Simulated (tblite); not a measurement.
## Frequency calculation, with input and output: C₆H₂F₃ (charge −1)

- system: C₆H₂F₃, charge −1, SMILES Fc1[c-]ccc(F)c1F
- method: GFN2-xTB harmonic vibrations, gas phase (tblite 0.8.0)

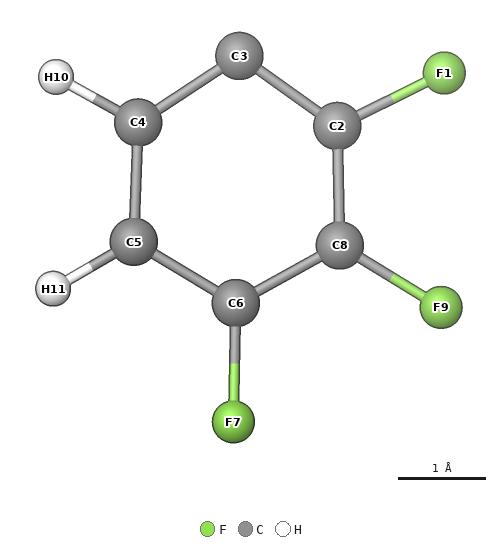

The structure (ball-and-stick view, seen on its broad side; atoms are numbered from 1 in the order of the input). Bond lengths as drawn: C–C 1.38 to 1.41 Å, C–F 1.38 to 1.39 Å and C–H 1.09 Å.

### Input
```
{"job": {"kind": "ir", "xc": "GFN2-xTB", "basis": "xTB"}, "charge": -1, "multiplicity": 1}
F     -2.058296     1.735734     0.214745
C     -1.044536     0.794236     0.095845
C     -1.407667    -0.548225    -0.032124
C     -0.269667    -1.372626    -0.141407
C      1.047326    -0.937117    -0.129741
C      1.298331     0.414546     0.001655
F      2.601185     0.870485     0.014763
C      0.246317     1.305332     0.119316
F      0.507902     2.651024     0.254501
H     -0.430306    -2.445554    -0.244471
H      1.887228    -1.618431    -0.219307
```

The first line tells a small driver script what to run in tblite; the rest is the geometry in Å.

Hardware: 1 CPU thread, shared host.

Launch command:
```bash
OMP_NUM_THREADS=1 python <driver script> task.json out
```

### What the program printed
```
mode    cm-1     km/mol
  1     113.3      0.01
  2     209.1     10.55
  3     236.5      0.47
  4     274.3      1.09
  5     282.3     15.17
  6     438.2      0.94
  7     462.1      0.16
  8     470.7      2.85
  9     517.1      2.05
 10     534.4      7.21
 11     626.3      2.12
 12     662.4     56.44
 13     777.0     18.63
 14     805.4      9.47
 15     898.8      0.11
 16     918.8    290.25
 17    1054.7     21.21
 18    1106.0     12.16
 19    1180.8    100.80
 20    1240.0     63.46
 21    1264.7     66.13
 22    1342.1     42.63
 23    1419.6     66.87
 24    1519.3     30.61
 25    1546.7      6.98
 26    2955.8    157.63
 27    3003.3    156.33
ZPE 154.677  H(298)-E 176.432  G(298)-E 70.874 kJ/mol  S 354.04 J/(mol K)
```

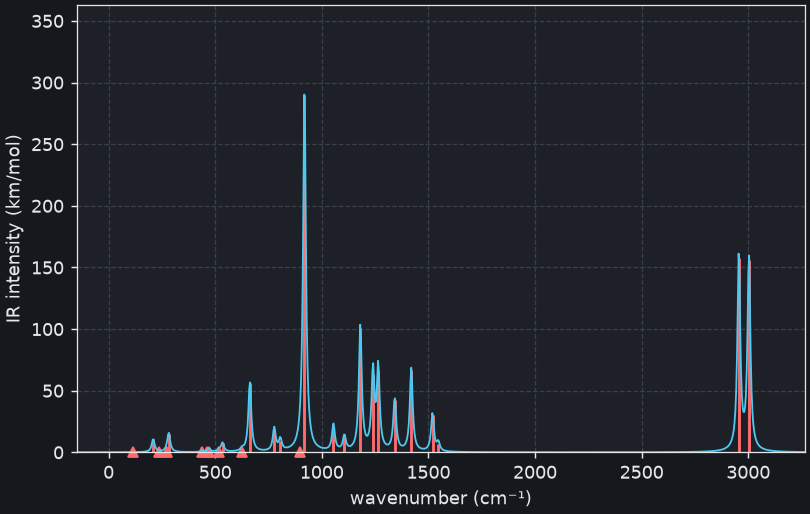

Harmonic infrared spectrum, unscaled: sticks (degenerate modes added up, dark ones marked on the axis) with a Lorentzian envelope of 16 cm⁻¹ full width, scaled to the tallest stick. 27 modes from 113 to 3003 cm⁻¹, none imaginary. The strongest line is at 919 cm⁻¹ (290 km/mol).

### Key numbers

| quantity | value |
| --- | --- |
| outcome | converged |
| total energy | −767.3024 eV |
| zero-point energy | 36.9690 kcal/mol |
| peak memory | 0.41 GiB |

Time and hardware: the GFN2-xTB harmonic vibrations run behind this (11 atoms in its input) needed 0.33 s (wall time) on one thread of Arm Neoverse V1. The machine was shared, so the time is rough.
